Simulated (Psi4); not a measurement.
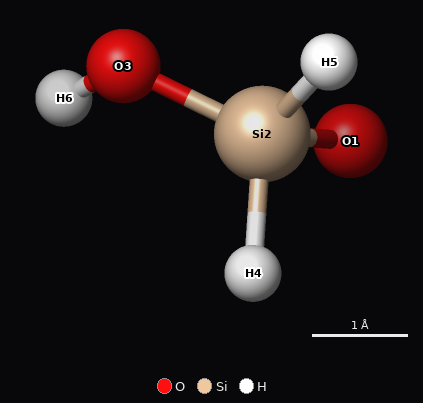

Figure 1. The structure as given in the input (ball-and-stick view, seen at a tilt; atoms are numbered from 1 in the order of the input).

**Field calculation, with input and output: SiH₃O₂**

The run: field calculation of SiH₃O₂, multiplicity 2, SMILES [O][SiH2]O. Method and program: MVS/cc-pV(T+d)Z, UKS, DKH3, in an applied electric field (Psi4 1.11).

The geometry comes from this level: PBE0-D4/def2-TZVP.

## The input (calc.dat)
```
memory 1600 MB

molecule geom {
  0 2
  O     -1.671900    -0.490300     0.111200
  Si    -0.205500     0.160400    -0.263400
  O      0.949700     0.110200     0.888500
  H      0.117000    -0.700300    -1.441700
  H     -0.353500     1.594200    -0.594000
  H      1.206400    -0.738300     1.253100
  symmetry c1
  no_reorient
  no_com
}

set reference uks
set perturb_h true
set perturb_with dipole
set perturb_dipole [-0.005, 0.0, 0.0]
set relativistic dkh
set dkh_order 3

energy_value, wavefunction = energy("mvs/cc-pV(T+d)Z", return_wfn=True)
print_variables()
```

Hardware: 1 thread of Intel Xeon @ 2.60GHz (Ice Lake), 24 GiB of memory available, shared host.

Launch command:
```bash
psi4 -i calc.dat -o calc.out -n 1
```

## The program's output
```
Psi4 1.11 release

Relativistic analytic gradients are not implemented yet, re-routing to finite differences.

   => Loading Basis Set <=

    Name: CC-PV(T+D)Z
    Role: ORBITAL
    Keyword: BASIS

         ---------------------------------------------------------
                                   SCF
                              UKS Reference
                        1 Threads,   1525 MiB Core
         ---------------------------------------------------------

  ==> Geometry <==

    Molecular point group: c1
    Full point group: C1

    Geometry (in Angstrom), charge = 0, multiplicity = 2:

       Center              X                  Y                   Z               Mass
    ------------   -----------------  -----------------  -----------------  -----------------
         O           -1.671900000000    -0.490300000000     0.111200000000    15.994914619570
         SI          -0.205500000000     0.160400000000    -0.263400000000    27.976926534650
         O            0.949700000000     0.110200000000     0.888500000000    15.994914619570
         H            0.117000000000    -0.700300000000    -1.441700000000     1.007825032230
         H           -0.353500000000     1.594200000000    -0.594000000000     1.007825032230
         H            1.206400000000    -0.738300000000     1.253100000000     1.007825032230

  Running in c1 symmetry.

  Rotational constants: A =      0.80206  B =      0.23341  C =      0.19848 [cm^-1]
  Rotational constants: A =  24045.21565  B =   6997.40834  C =   5950.39830 [MHz]
  Nuclear repulsion =  110.807866017979521

  Charge       = 0
  Multiplicity = 2
  Electrons    = 33
  Nalpha       = 17
  Nbeta        = 16

  ==> Algorithm <==

  SCF Algorithm Type is DF.
  DIIS enabled.
  MOM disabled.
  Fractional occupation disabled.
  Guess Type is SAD.
  Energy threshold   = 1.00e-06
  Density threshold  = 1.00e-06
  Integral threshold = 1.00e-12

  ==> Primary Basis <==

  Basis Set: CC-PV(T+D)Z
    Blend: CC-PV(T+D)Z
    Number of shells: 51
    Number of basis functions: 141
    Number of Cartesian functions: 160
    Spherical Harmonics?: true
    Max angular momentum: 3

  ==> DFT Potential <==

   => LibXC <=

    Version 7.1.2

   => Composite Functional: MGGA_MVS <=

    MGGA_MVS Meta-GGA XC Functional

    Deriv               =              1
    GGA                 =           TRUE
    Meta                =           TRUE

    Exchange Hybrid     =          FALSE
    MP2 Hybrid          =          FALSE

   => Exchange Functionals <=

    1.0000    XC_MGGA_X_MVS

   => Correlation Functionals <=

    1.0000   XC_GGA_C_REGTPSS

   => LibXC Density Thresholds  <==

    XC_GGA_C_REGTPSS:  1.00E-15
    XC_MGGA_X_MVS:  1.00E-15

   => Molecular Quadrature <=

    Radial Scheme          =       TREUTLER
    Pruning Scheme         =           NONE
    Nuclear Scheme         =       TREUTLER

    Blocking Scheme        =         OCTREE
    BS radius alpha        =              1
    Pruning alpha          =              1
    Radial Points          =             75
    Spherical Points       =            302
    Total Points           =         130733
    Total Blocks           =           1044
    Max Points             =            256
    Max Functions          =            141
    Weights Tolerance      =       1.00E-15

   => Loading Basis Set <=

    Name: (CC-PV(T+D)Z AUX)
    Role: JKFIT
    Keyword: DF_BASIS_SCF

   => Loading Basis Set <=

    Name: (CC-PV(T+D)Z AUX)
    Role: DECON
    Keyword: BASIS_RELATIVISTIC

  ==> Integral Setup <==

  DFHelper Memory: AOs need 0.060 GiB; user supplied 0.060 GiB.
  SCF_SUBTYPE=INCORE selected. In-core MEM_DF algorithm will be used.
  Using in-core AOs.

  ==> MemDFJK: Density-Fitted J/K Matrices <==

    J tasked:                   Yes
    K tasked:                    No
    wK tasked:                   No
    Memory [MiB]:                61
    Algorithm:                 Core
    Schwarz Cutoff:           1E-12
    Mask sparsity (%):       0.2213
    Fitting Condition:        1E-10

   => Auxiliary Basis Set <=

  Basis Set: (CC-PV(T+D)Z AUX)
    Blend: CC-PVTZ-JKFIT
    Number of shells: 117
    Number of basis functions: 369
    Number of Cartesian functions: 442
    Spherical Harmonics?: true
    Max angular momentum: 4

  Cached 50.0% of DFT collocation blocks in 0.527 [GiB].

  Perturbing V by -0.005000 mu(x).
    Computing 3-order Douglas-Kroll-Hess integrals.
    Adding Douglas-Kroll-Hess corrections to the potential integrals.
  Minimum eigenvalue in the overlap matrix is 1.8366646376E-03.
  Reciprocal condition number of the overlap matrix is 3.4843314279E-04.
    Using symmetric orthogonalization.

  ==> Pre-Iterations <==

  SCF Guess: Superposition of Atomic Densities via on-the-fly atomic UHF (no occupation information).

   -------------------------
    Irrep   Nso     Nmo
   -------------------------
     A        141     141
   -------------------------
    Total     141     141
   -------------------------

  ==> Iterations <==

                           Total Energy        Delta E     RMS |[F,P]|

   @DF-UKS iter SAD:  -441.66730160833106   -4.41667e+02   0.00000e+00
   @DF-UKS iter   1:  -441.97019124091531   -3.02890e-01   6.48992e-03 ADIIS/DIIS
   @DF-UKS iter   2:  -440.38767837209946    1.58251e+00   1.39842e-02 ADIIS/DIIS
   @DF-UKS iter   3:  -442.15486590277698   -1.76719e+00   3.83542e-03 ADIIS/DIIS
   @DF-UKS iter   4:  -442.23321843098466   -7.83525e-02   2.99708e-03 ADIIS/DIIS
   @DF-UKS iter   5:  -442.30009888883416   -6.68805e-02   9.38740e-04 ADIIS/DIIS
   @DF-UKS iter   6:  -442.30778515135466   -7.68626e-03   3.47214e-04 ADIIS/DIIS
   @DF-UKS iter   7:  -442.30894613056086   -1.16098e-03   5.73302e-05 DIIS
   @DF-UKS iter   8:  -442.30898499836769   -3.88678e-05   2.29926e-05 DIIS
   @DF-UKS iter   9:  -442.30899139135835   -6.39299e-06   5.86237e-06 DIIS
   @DF-UKS iter  10:  -442.30899192332453   -5.31966e-07   1.64190e-06 DIIS
   @DF-UKS iter  11:  -442.30899199861591   -7.52914e-08   8.82682e-07 DIIS
  Energy and wave function converged.

  ==> Post-Iterations <==

   Electrons on quadrature grid:
      Nalpha   =   16.9999930318 ; deviation = -6.968e-06
      Nbeta    =   15.9999968939 ; deviation = -3.106e-06
      Ntotal   =   32.9999899257 ; deviation = -1.007e-05

   @Spin Contamination Metric:   6.566009257E-03
   @S^2 Expected:                7.500000000E-01
   @S^2 Observed:                7.565660093E-01
   @S   Expected:                5.000000000E-01
   @S   Observed:                5.000000000E-01

    Orbital Energies [Eh]
    ---------------------

    Alpha Occupied:

       1A    -66.036380     2A    -19.030816     3A    -19.000792
       4A     -5.297210     5A     -3.596778     6A     -3.595933
       7A     -3.595145     8A     -1.012404     9A     -0.982328
      10A     -0.550971    11A     -0.462407    12A     -0.411766
      13A     -0.386976    14A     -0.367969    15A     -0.333314
      16A     -0.318632    17A     -0.307606

    Alpha Virtual:

      18A      0.026527    19A      0.043351    20A      0.088526
      21A      0.114338    22A      0.117643    23A      0.203798
      24A      0.230629    25A      0.252521    26A      0.292457
      27A      0.305866    28A      0.325704    29A      0.353284
      30A      0.432006    31A      0.437321    32A      0.513628
      33A      0.550003    34A      0.561156    35A      0.629031
      36A      0.660060    37A      0.672683    38A      0.711921
      39A      0.730082    40A      0.780738    41A      0.806058
      42A      0.823548    43A      0.861844    44A      0.898183
      45A      0.945251    46A      0.976297    47A      0.978043
      48A      1.009581    49A      1.028509    50A      1.053269
      51A      1.122129    52A      1.161637    53A      1.190258
      54A      1.225309    55A      1.283945    56A      1.326106
      57A      1.346336    58A      1.378727    59A      1.466289
      60A      1.506979    61A      1.529943    62A      1.585212
      63A      1.629184    64A      1.672766    65A      1.694414
      66A      1.896179    67A      1.970573    68A      2.054292
      69A      2.080035    70A      2.138706    71A      2.225103
      72A      2.252028    73A      2.347088    74A      2.421875
      75A      2.485102    76A      2.639893    77A      2.739362
      78A      2.831789    79A      3.061735    80A      3.436820
      81A      3.440986    82A      3.447040    83A      3.504555
      84A      3.537974    85A      3.574926    86A      3.584742
      87A      3.637391    88A      3.661226    89A      3.711380
      90A      3.773669    91A      3.818934    92A      3.832846
      93A      3.902783    94A      3.929612    95A      3.960706
      96A      3.979809    97A      3.997070    98A      4.036775
      99A      4.186300   100A      4.232214   101A      4.266401
     102A      4.296835   103A      4.339930   104A      4.342501
     105A      4.392895   106A      4.503129   107A      4.629198
     108A      4.680483   109A      4.730614   110A      4.855827
     111A      5.021652   112A      5.086412   113A      5.147325
     114A      5.156060   115A      5.225850   116A      5.249187
     117A      5.277139   118A      5.281703   119A      5.336165
     120A      5.355305   121A      5.492925   122A      5.581812
     123A      5.625987   124A      5.753715   125A      5.875304
     126A      6.054114   127A      6.283481   128A      6.321149
     129A      6.508394   130A      6.634073   131A      6.702631
     132A      6.721441   133A      6.739615   134A      6.848543
     135A      6.878080   136A      6.902073   137A      6.935766
     138A      7.212716   139A      7.420404   140A      8.783301
     141A     11.352497

    Beta Occupied:

       1A    -66.036522     2A    -19.010066     3A    -19.000876
       4A     -5.297625     5A     -3.597209     6A     -3.596447
       7A     -3.595631     8A     -1.010554     9A     -0.910316
      10A     -0.548093    11A     -0.450250    12A     -0.381748
      13A     -0.367535    14A     -0.336361    15A     -0.309739
      16A     -0.291984

    Beta Virtual:

      17A     -0.219550    18A      0.026979    19A      0.045333
      20A      0.095089    21A      0.122043    22A      0.126391
      23A      0.209763    24A      0.238222    25A      0.259790
      26A      0.297885    27A      0.306845    28A      0.328346
      29A      0.359612    30A      0.433568    31A      0.448480
      32A      0.519685    33A      0.555144    34A      0.566410
      35A      0.628097    36A      0.667136    37A      0.694092
      38A      0.719089    39A      0.732170    40A      0.802565
      41A      0.816687    42A      0.837026    43A      0.868210
      44A      0.906430    45A      0.953418    46A      0.986721
      47A      0.990763    48A      1.015964    49A      1.035580
      50A      1.066033    51A      1.140204    52A      1.173255
      53A      1.228703    54A      1.248763    55A      1.304386
      56A      1.338069    57A      1.363261    58A      1.389681
      59A      1.480877    60A      1.526571    61A      1.548205
      62A      1.613375    63A      1.644984    64A      1.715364
      65A      1.743263    66A      1.905499    67A      1.982506
      68A      2.063030    69A      2.105252    70A      2.150255
      71A      2.234561    72A      2.278113    73A      2.366364
      74A      2.439039    75A      2.501263    76A      2.647095
      77A      2.743160    78A      2.857897    79A      3.080302
      80A      3.444061    81A      3.448969    82A      3.468112
      83A      3.534916    84A      3.563522    85A      3.596821
      86A      3.606184    87A      3.658043    88A      3.688681
      89A      3.747026    90A      3.801144    91A      3.844083
      92A      3.905044    93A      3.926350    94A      3.960812
      95A      3.975912    96A      3.984361    97A      4.008152
      98A      4.052993    99A      4.195416   100A      4.262821
     101A      4.284444   102A      4.323261   103A      4.366271
     104A      4.383992   105A      4.409329   106A      4.516660
     107A      4.656301   108A      4.686700   109A      4.762647
     110A      4.883446   111A      5.027556   112A      5.159198
     113A      5.223162   114A      5.254637   115A      5.266035
     116A      5.316099   117A      5.332292   118A      5.362696
     119A      5.371268   120A      5.443420   121A      5.510456
     122A      5.593079   123A      5.635566   124A      5.789009
     125A      5.896495   126A      6.079047   127A      6.421786
     128A      6.470696   129A      6.514060   130A      6.643005
     131A      6.735287   132A      6.762654   133A      6.820013
     134A      6.866583   135A      6.894476   136A      6.923335
     137A      6.967341   138A      7.213360   139A      7.421547
     140A      8.833709   141A     11.352756

    Final Occupation by Irrep:
              A
    DOCC [    16 ]
    SOCC [     1 ]
    NA   [    17 ]
    NB   [    16 ]

  @DF-UKS Final Energy:  -442.30899199861591

   => Energetics <=

    Nuclear Repulsion Energy =            110.8078660179795207
    One-Electron Energy =                -831.5124676815148632
    Two-Electron Energy =                 317.5637146818388601
    DFT Exchange-Correlation Energy =     -39.1681050169194620
    Empirical Dispersion Energy =           0.0000000000000000
    VV10 Nonlocal Energy =                  0.0000000000000000
    Total Energy =                       -442.3089919986159089

  UHF NO Occupations:
  HONO-2 :   15  A 1.9991958
  HONO-1 :   16  A 1.9986336
  HONO-0 :   17  A 1.0000000
  LUNO+0 :   18  A 0.0013664
  LUNO+1 :   19  A 0.0008042
  LUNO+2 :   20  A 0.0006029
  LUNO+3 :   21  A 0.0003835

Computation Completed

Properties will be evaluated at   0.000000,   0.000000,   0.000000 [a0]

Properties computed using the SCF density matrix

 Multipole Moments:

 ------------------------------------------------------------------------------------
     Multipole            Electronic (a.u.)      Nuclear  (a.u.)        Total (a.u.)
 ------------------------------------------------------------------------------------

 L = 1.  Multiply by 2.5417464519 to convert [e a0] to [Debye]
 Dipole X            :         15.3165079          -14.5219784            0.7945296
 Dipole Y            :          0.9826620           -1.2086688           -0.2260068
 Dipole Z            :         -6.7194831            6.6658199           -0.0536632
 Magnitude           :                                                    0.8277898

 ------------------------------------------------------------------------------------

	total time  =         27 seconds =       0.45 minutes

  Variable Map:
  ----------------------------------------------------------------------------
  "CURRENT ENERGY"              =>    -442.308991998616
  "CURRENT REFERENCE ENERGY"    =>    -442.308991998616
  "DD SOLVATION ENERGY"         =>       0.000000000000
  "DFT FUNCTIONAL TOTAL ENERGY" =>    -442.308991998616
  "DFT TOTAL ENERGY"            =>    -442.308991998616
  "DFT VV10 ENERGY"             =>       0.000000000000
  "DFT XC ENERGY"               =>     -39.168105016919
  "GRID ELECTRONS ALPHA"        =>      16.999993031813
  "GRID ELECTRONS BETA"         =>      15.999996893882
  "GRID ELECTRONS TOTAL"        =>      32.999989925695
  "NUCLEAR REPULSION ENERGY"    =>     110.807866017980
  "ONE-ELECTRON ENERGY"         =>    -831.512467681515
  "PCM POLARIZATION ENERGY"     =>       0.000000000000
  "PE ENERGY"                   =>       0.000000000000
  "SCF ITERATION ENERGY"        =>    -442.308991998616
  "SCF ITERATIONS"              =>      11.000000000000
  "SCF TOTAL ENERGY"            =>    -442.308991998616
  "TWO-ELECTRON ENERGY"         =>     317.563714681839
  "XC GRID RADIAL POINTS"       =>      75.000000000000
  "XC GRID SPHERICAL POINTS"    =>     302.000000000000
  "XC GRID TOTAL POINTS"        =>  130733.000000000000

  Array Variable Map:
  ----------------------------------------------------------------------------
  "CURRENT DIPOLE"              =>       0.794529558279 ... -0.053663196782 1 by 3
  "SCF DIPOLE"                  =>       0.794529558279 ... -0.053663196782 1 by 3
  "SCF TOTAL ENERGIES"          =>    -441.667301608331 ... -442.308991998616 1 by 12

    Psi4 run time: 0:00:27.28
```

## Results in brief

| quantity | value |
| --- | --- |
| outcome | converged |
| total energy | −442.308992 hartree |
| basis functions | 141 |
| ⟨S²⟩ | 0.757 |
| dipole moment | 2.10 D |
| wall time | 29 s |
| peak memory | 0.9 GiB |
